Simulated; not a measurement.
Band-structure calculation of Zn₃SO₂

System: Zn₃SO₂ (6 atoms in the cell).
Method: DFT PBE, scalar-relativistic, plane waves, PAW, no spin polarisation.

The structure was made by a generator, so it may or may not be a known phase.

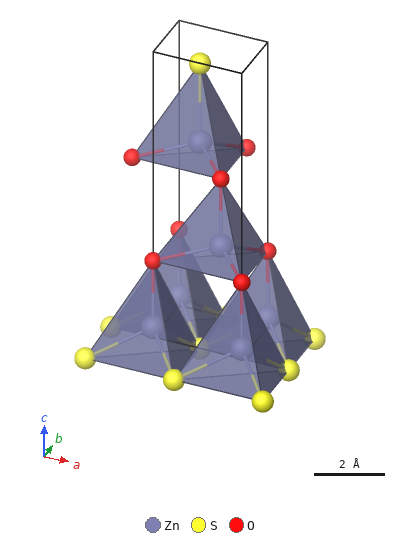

Fig. 1: The structure as given in the input (polyhedral view of the cell of the calculation, seen slightly off an axis; polyhedra are completed across the faces of the cell).

## Input
```yaml
crystal:
  lattice:
    - [3.4602807469, 0.0, 0.0]
    - [-1.7301403735, 2.996691031, 0.0]
    - [0.0, 0.0, 8.511261572]
  atoms:
    - { symbol: Zn, position: [0.0, 0.0, 0.0341211324] }
    - { symbol: Zn, position: [0.3333333333, 0.6666666667, 0.6364456096] }
    - { symbol: Zn, position: [0.6666666667, 0.3333333333, 0.3337185878] }
    - { symbol: S, position: [0.3333333333, 0.6666666667, 0.9109563281] }
    - { symbol: O, position: [0.6666666667, 0.3333333333, 0.5678391924] }
    - { symbol: O, position: [0.0, 0.0, 0.2669191499] }
basis:
  ecutwfc: 420
kpoints:
  mp_grid: { grid: [12, 12, 6] }
  band_path:
    path:
      - [[0.0, 0.0, 0.0], [0.5, 0.0, 0.0], [0.33333333, 0.33333333, 0.0], [0.0, 0.0, 0.0], [0.0, 0.0, 0.5], [0.5, 0.0, 0.5], [0.33333333, 0.33333333, 0.5], [0.0, 0.0, 0.5]]
      - [[0.5, 0.0, 0.5], [0.5, 0.0, 0.0]]
      - [[0.33333333, 0.33333333, 0.5], [0.33333333, 0.33333333, 0.0]]
    npoints: 14
hamiltonian:
  xc: pbe
scf:
  occupations: { method: gaussian, width: 0.1 }
  n_extra_bands: 15
output:
  forces: true
  stress: true
  eigenvalues: true
  populations: true
  dos: { projected: true, de: 0.02, nscf_kmesh: { grid: [15, 15, 8] } }
  bader: true
  write_density: true
  write_potential: true
  elf: true
  volumetric_format: npy
```

Run on 1 thread of Arm Neoverse V2, 240 GiB of memory available, shared host.

Run as:
```bash
dft run input.yaml --threads 1 --pin off --max-ram 2560MiB --backend cpu --events-out ev --progress --plain --runs-dir out
```

## Output
```
scf.n_extra_bands = 15 over 27 filled bands (N_el = 54.0): the run solves 42 bands
Engine: dft, aarch64-unknown-linux-gnu
Pseudopotentials: kind: paw
Pseudopotential: Zn, paw, valence charge 12, recommended cutoff 420 eV (normal), Zn.paw
Pseudopotential: S, paw, valence charge 6, recommended cutoff 420 eV (normal), S.paw
Pseudopotential: O, paw, valence charge 6, recommended cutoff 420 eV (normal), O.paw
Functional definition: PBE
  parameter kappa = 0.804
  parameter beta = 0.06672455060314922
  exchange = pbe_x(kappa = kappa, mu = beta*pi^2/3)
  correlation = pbe_c(beta = beta)
Crystal: 6 atoms, lattice volume = 88.257 Å³
Basis set: ecut = 420 eV, 1727 PW (Γ), exchange–correlation on 48×48×120 points (8 copies of the dense FFT grid, shifted against one another)
Bands: 42, of which v1, the nominal top of the filled ones, is band 27 counted from 1 (26 counted from 0)
Symmetry: 6 space group operations
Space group: P3m1 (ITA 156), of the structure as read, at distance tolerance 4.5e-5 Å
k-points: 100 of 864 (time reversal used)
Non-local potential: Zn, projectors of the file, l = 0: 2, l = 1: 2, l = 2: 3, l = 3: 1
Non-local potential: S, projectors of the file, l = 0: 2, l = 1: 2, l = 2: 2
Non-local potential: O, projectors of the file, l = 0: 2, l = 1: 2, l = 2: 1
PAW form: soft (Blöchl's): semilocal exchange-correlation on the pseudo side does not see the compensation charge
PAW one-centre angular grid: Zn, 590 points (default); XC on 64 Gauss nodes
PAW one-centre angular grid: S, 110 points (default); XC on 64 Gauss nodes
PAW one-centre angular grid: O, 110 points (default); XC on 64 Gauss nodes
Initial density: superposition of atomic densities (neutral atoms: chi_scale 0, normalization atom), corrected by the library's trained network
Initial wavefunctions: pseudopotential atomic-orbital guess
Functional: x = pbe(κ = 0.804, μ = 0.2195149727645171), c = pbe(β = 0.06672455060314922)
SCF iter   1: F=—  HF=-11995.688458 eV  |F-HF|=—  |Δ(HF+E_count)|=         —  Δρ=2.04e-3  dr2=7.26e-3  ethr=1.77e-3  ⟨swp⟩=6.4  Hψ=19348  notcnv=0  defer=339
preconditioner: auto → LDOS  [metal: Δε(μ)=0.060 eV  Ē_g=14.880 eV  σ=0.100 eV  W_gap=0.33  n_scr=24 (ndim 8)  ℏωp=29.0 eV  f_vac=0.024  D(μ)=0.29/eV (n_scr^D=2)  β→1.0]
SCF iter   2: F=—  HF=-11995.690407 eV  |F-HF|=—  |Δ(HF+E_count)|=   1.95e-3  Δρ=3.33e-3  dr2=1.08e-2  ethr=1.34e-5  ⟨swp⟩=2.0  Hψ=7575  notcnv=0  defer=448
SCF iter   3: F=—  HF=-11995.687906 eV  |F-HF|=—  |Δ(HF+E_count)|=   2.50e-3  Δρ=1.41e-3  dr2=1.38e-3  ethr=1.34e-5  ⟨swp⟩=2.0  Hψ=6018  notcnv=0  defer=448
SCF iter   4: F=—  HF=-11995.687481 eV  |F-HF|=—  |Δ(HF+E_count)|=   4.25e-4  Δρ=1.78e-4  dr2=2.50e-5  ethr=2.56e-6  ⟨swp⟩=2.0  Hψ=5814  notcnv=0  defer=448
SCF iter   5: F=—  HF=-11995.687430 eV  |F-HF|=—  |Δ(HF+E_count)|=   5.09e-5  Δρ=1.56e-4  dr2=1.44e-5  ethr=4.63e-8  ⟨swp⟩=2.0  Hψ=6082  notcnv=0  defer=448
SCF iter   6: F=—  HF=-11995.687425 eV  |F-HF|=—  |Δ(HF+E_count)|=   4.98e-6  Δρ=5.09e-5  dr2=1.86e-6  ethr=2.67e-8  ⟨swp⟩=2.0  Hψ=5399  notcnv=0  defer=448
SCF iter   7: F=—  HF=-11995.687425 eV  |F-HF|=—  |Δ(HF+E_count)|=   4.89e-7  Δρ=1.69e-5  dr2=1.98e-7  ethr=3.45e-9  ⟨swp⟩=2.0  Hψ=5712  notcnv=0  defer=448
SCF iter   8: F=-11995.687425 eV  HF=-11995.687425 eV  |F-HF|=5.95e-9  |Δ(HF+E_count)|=   7.32e-8  Δρ=3.60e-6  dr2=8.60e-9  ethr=1.85e-10  ⟨swp⟩=14.3  Hψ=30131  notcnv=0
SCF 1 converged in 8 iterations: F = -11995.687425 eV  dr2 = 8.60e-9
  greatest PAW one-centre occupation: 0.987 electrons in one spin orbital (limit 2), on the Zn atom at site 1 (counted from 0), in its partial waves of l = 2
```

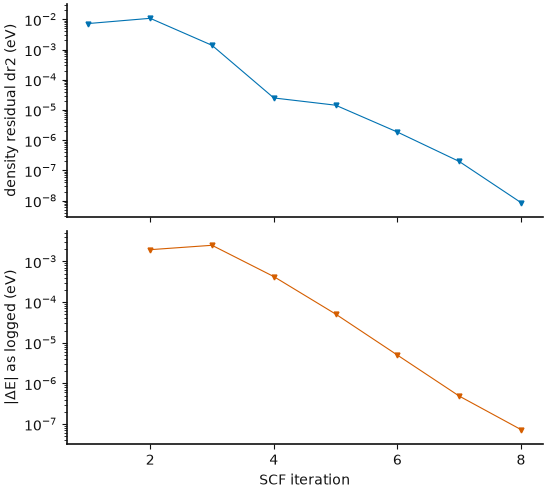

Fig. 2: Convergence of the self-consistent field: density residual dr2 and size of the energy change against the SCF iteration. The residual falls almost steadily, with no more than small rises.

```
NSCF: frozen V_eff on 129 k-points
NSCF: frozen V_eff on 192 k-points
SCF converged after 8 iterations
Free energy (F): -11995.687425 eV
Harris-Foulkes:  -11995.687425 eV  (|F-HF|=5.95e-9)
Internal energy: -11995.685568 eV  (E = F + TS)
E sigma→0 (E₀):  -11995.686496 eV
Entropy (-TS):   -0.001857 eV (-0.309 meV/atom)
Fermi energy:    7.380199 eV
--- Per-component energies (eV) ---
  E_band       = 48.390804
  E_kinetic    = 847.345533
  E_local      = -6326.721644  (includes V_loc(G=0)·N_el)
  E_nonlocal   = 1976.631777
  E_hartree    = 2629.982781
  E_xc         = -653.723421
  E_vxc        = -428.485385  (∫ρ·V_xc dr)
  E_paw        = -6407.881732  (= ΣΔE_a)
  E_vpaw       = -1280.349548  (= ΣTr[D̂ρ^β])
  E_aug_tail   = 0.003672  (compensation charges beyond the density's cutoff)
  E_ewald      = -4061.322534
  E_smearing   = -0.001857  (= −TS)
  E_closure    = -0.000000  (closes the sum)
  Σ components = -11995.687425   (vs F -11995.687425, Δ=0.00e0)
--- Forces (eV/Å), atoms counted from 1 ---
  atom   1  Zn     0.00000000    -0.00000000     0.00247277
  atom   2  Zn     0.00000000     0.00000000     0.00050930
  atom   3  Zn     0.00000000    -0.00000000     0.00283853
  atom   4  S     -0.00000000     0.00000000     0.00032684
  atom   5  O      0.00000000     0.00000000    -0.00352231
  atom   6  O     -0.00000000     0.00000000    -0.00264413
  max |Σ_I F_I| component: 1.90e-5 eV/Å
--- Stress (GPa, compression-positive) ---
       -0.002662       0.000000       0.000000
        0.000000      -0.002662      -0.000000
        0.000000      -0.000000       0.004555
  P = ⅓ Tr σ = -0.0003 GPa (-0.003 kbar)
--- Band table (eV; the first three rows and the last of 100) ---
  k-point 0: bands = ["-11.2894", "-10.9136", "-6.3627", "0.3436", "0.4482", "0.4482", "0.5133", "0.5563", "0.5767", "0.5767", "0.6759", "0.6759", "1.1702", "1.1702", "1.2509", "1.2509", "1.4599", "1.4599", "2.6660", "2.7585", "5.1163", "5.1163", "5.4930", "5.4930", "5.9824", "6.7713", "7.3722", "7.3722", "9.8857", "11.8296", "13.0431", "15.1431", "15.1431", "15.8945", "17.1571", "17.1571", "17.5652", "17.7236", "17.7236", "20.4482", "20.4482", "20.7560"]
  k-point 1: bands = ["-11.2882", "-10.9151", "-6.3621", "0.3218", "0.4534", "0.4534", "0.5040", "0.5701", "0.5701", "0.6454", "0.6762", "0.6762", "1.1680", "1.1680", "1.2536", "1.2536", "1.4610", "1.4610", "2.1788", "3.2866", "5.1095", "5.1095", "5.5013", "5.5013", "5.6380", "7.1285", "7.3700", "7.3700", "9.6613", "11.9436", "13.1640", "15.1463", "15.1463", "15.6177", "17.1336", "17.1336", "17.6448", "17.7830", "17.7830", "20.3495", "20.3495", "20.7616"]
  k-point 2: bands = ["-11.2859", "-10.9180", "-6.3611", "0.2971", "0.4656", "0.4656", "0.4964", "0.5549", "0.5549", "0.6767", "0.6767", "0.8383", "1.1642", "1.1642", "1.2584", "1.2584", "1.4631", "1.4631", "1.7248", "3.8745", "5.0785", "5.0962", "5.0962", "5.5167", "5.5167", "7.3655", "7.3655", "7.7075", "9.1677", "12.1002", "13.5332", "15.0225", "15.1523", "15.1523", "17.0975", "17.0975", "17.7478", "17.8950", "17.8950", "20.1659", "20.1659", "20.7830"]
  k-point 99: bands = ["-10.8531", "-10.6833", "-5.1112", "0.4792", "0.5274", "0.6155", "0.7283", "0.7422", "0.7740", "1.0236", "1.0761", "1.1691", "1.2685", "1.3635", "1.3895", "1.5779", "1.5924", "1.7250", "1.9523", "2.0199", "2.1974", "3.5480", "3.7525", "4.1294", "4.2605", "4.6083", "4.9206", "11.5445", "11.8606", "12.3408", "13.0093", "13.6685", "14.3992", "14.8559", "15.6334", "16.3424", "17.1178", "17.7834", "17.8698", "20.0316", "20.4452", "20.7116"]
--- Löwdin populations: 6 sites ---
  site symbol       q [e]
     0     Zn     10.6731
     1     Zn     10.6398
     2     Zn     10.6145
     3      S      7.0804
     4      O      7.2174
     5      O      7.2140
  spilling = 0.010385 (of n_electrons = 54.000000)
--- Bader charges: 6 sites ---
  site symbol  charge [e]  shift [e]
     0     Zn      0.9359     0.0079
     1     Zn      1.1354     0.0056
     2     Zn      1.1902     0.0079
     3      S     -0.8748     0.0056
     4      O     -1.1906     0.0077
     5      O     -1.1961     0.0081
  estimated error of the sums over rays = 2.9e-4 e
```

## File bader_charges.tsv
```
# site	symbol	x_ang	y_ang	z_ang	partial_charge_e	electrons	volume_ang3	relative_density_drop	shared_charge_e	partial_wave_shift_e
# quadrature_error_electrons = 2.9e-4
0	Zn	0.0000	0.0000	0.2904	0.93588	29.06412	11.91	-	0.93588	0.00787
1	Zn	0.0000	1.9978	5.4170	1.13541	28.86459	12.83	-	1.13541	0.00565
2	Zn	1.7301	0.9989	2.8404	1.19018	28.80982	12.13	-	1.19018	0.00795
3	S	0.0000	1.9978	7.7534	-0.87484	16.87484	22.52	-	-0.87484	0.00562
4	O	1.7301	0.9989	4.8330	-1.19056	9.19056	14.49	-	-1.19056	0.00773
5	O	0.0000	0.0000	2.2718	-1.19608	9.19608	14.38	-	-1.19608	0.00811
```

## File populations.tsv
```
# site	symbol	l	j	q
# orbitals = lowdin
# n_electrons = 54.000000
# spilling = 0.010385
0	Zn	0_4S	-	0.709629
0	Zn	2_3D	-	9.963500
1	Zn	0_4S	-	0.660624
1	Zn	2_3D	-	9.979193
2	Zn	0_4S	-	0.633529
2	Zn	2_3D	-	9.981005
3	S	0_3S	-	1.847725
3	S	1_3P	-	5.232682
4	O	0_2S	-	1.893403
4	O	1_2P	-	5.323988
5	O	0_2S	-	1.888713
5	O	1_2P	-	5.325241
```

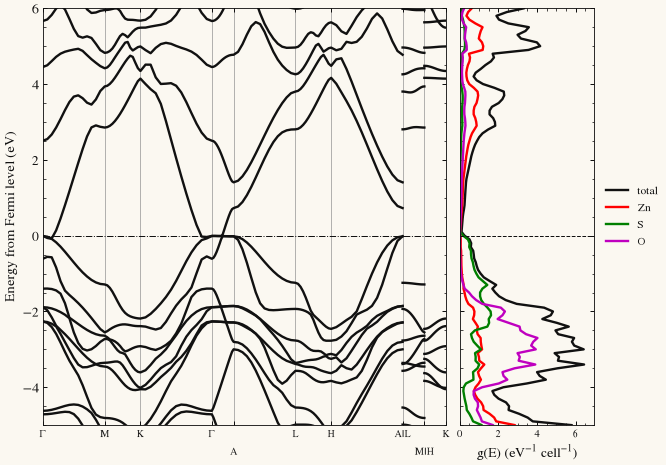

Fig. 3: Band structure along Γ–M–K–Γ–A–L–H–A|L–M|H–K and density of states (projected on Löwdin-orthogonalised atomic shells), with energies from the Fermi level. Bands cross the Fermi level: a metal at this level of theory.

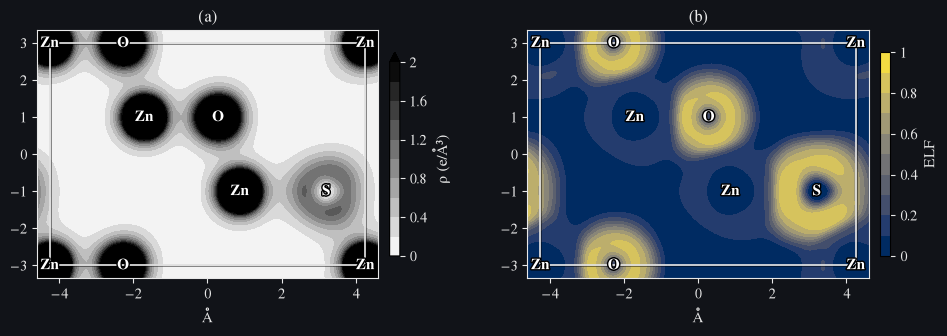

Fig. 4: (a) valence electron density; (b) ELF on the (110) plane of the conventional cell. Zn–O (1.98 Å): the density is about 0.61 e/Å³ at the midpoint; the ELF is about 0.25 at the midpoint; no shared pair; the contact is polar. Zn–S (2.26 Å): ρ is about 0.59 e/Å³ halfway; the ELF is about 0.55 at the midpoint; no shared pair; the contact is polar. Zn–O (2.08 Å): ρ at the midpoint is about 0.48 e/Å³; the ELF is about 0.20 at the midpoint; a polar contact without a shared pair, in a metal. Zn–S (2.34 Å): ρ at the midpoint is about 0.47 e/Å³; the ELF is about 0.55 at the midpoint; no shared pair; the contact is polar. The density dies away to nearly zero in the voids. Core electrons are frozen (PAW), so the fields are smoothed inside the atomic spheres.

## Summary

```json
{"quantity": "outcome", "value": "converged"}
{"quantity": "space group (tolerance 0.01 Å)", "value": "P3m1 (156)"}
{"quantity": "electrons treated", "value": "54"}
{"quantity": "free energy", "value": "−11995.6874 eV"}
{"quantity": "Fermi energy", "value": "7.380 eV"}
{"quantity": "gap on the k-point mesh", "value": "none (metallic)"}
{"quantity": "pressure", "value": "0.00 GPa"}
{"quantity": "largest force (length of the vector)", "value": "0.004 eV/Å"}
{"quantity": "wall time", "value": "3 min"}
{"quantity": "peak memory", "value": "0.67 GiB"}
```
